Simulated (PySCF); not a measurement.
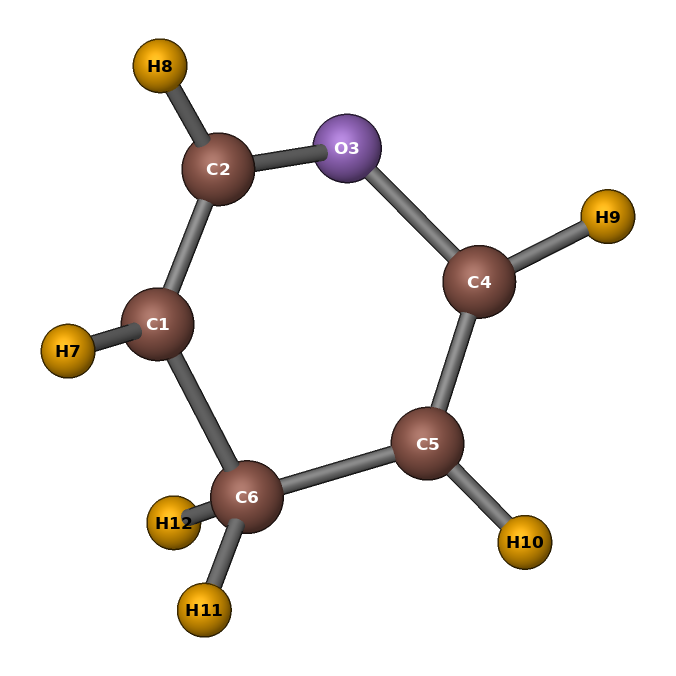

The questions are on isotropic NMR shieldings of the H atoms. Geometry: a frame of a GFN2-xTB molecular-dynamics simulation, not a minimum. Level of theory: GIAO PBE0/pcSseg-1 NMR shielding, non-relativistic, gas phase (PySCF 2.14.0).

List the isotropic NMR shieldings of the H atoms.

| atom | σ (ppm) |
| --- | --- |
| H7 | 26.59 |
| H8 | 25.24 |
| H9 | 23.62 |
| H10 | 26.96 |
| H11 | 27.79 |
| H12 | 30.81 |

The PBE0/pcSseg-1 NMR shielding run behind this (12 atoms in its input) took 30 s of wall time on one thread (processor not recorded).
